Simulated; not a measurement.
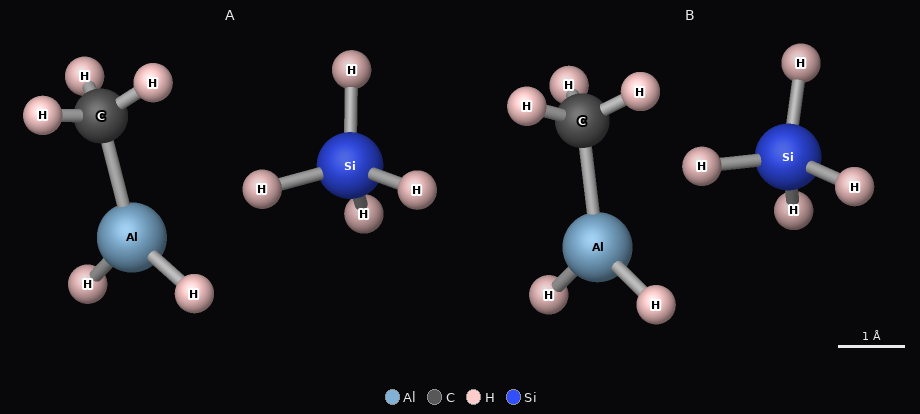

Two geometries of CH₉AlSi, drawn at one scale. One is the start of a relaxation, the other its converged end. The picture is a ball-and-stick view, seen at a tilt.

Level of theory: UHF/def2-SVP. Set-up: collinear spin; force threshold 0.03 eV/Å; at most 50 steps.

**Which geometry has the lower energy?**

Structure A is the relaxed one. The run was meant to prepare an end point of a later path (reaction) calculation, from a guessed geometry; whether the relaxed structure still is that end point isn't judged here. The energy falls by 5.02 kcal/mol in 6 accepted moves (7 points after the start). Largest force component: 0.89 eV/Å at the start, 0.014 eV/Å at the end. The line search rejected the trial step at point 6 of the run, counted from 0. An H atom moves most after the best rigid fit: 0.55 Å. By element the largest moves are H 0.55 Å, Si 0.42 Å, C 0.40 Å, Al 0.18 Å. Some distances before and after: Al–H 2.278 → 2.549 Å, H–Si 1.451 → 1.487 Å. Bond angles that change, for instance: Al–C–H 112.6° → 110.1°. Cost: 7.9 s on 2 threads of Arm Neoverse V2, on a shared host, peak memory 0.2 GiB.

Limits of the set-up: the start holds two separate molecules, 2.3 Å apart at their closest, whose relative position is a soft coordinate and is computed without a dispersion correction; Hartree-Fock leaves out electron correlation.
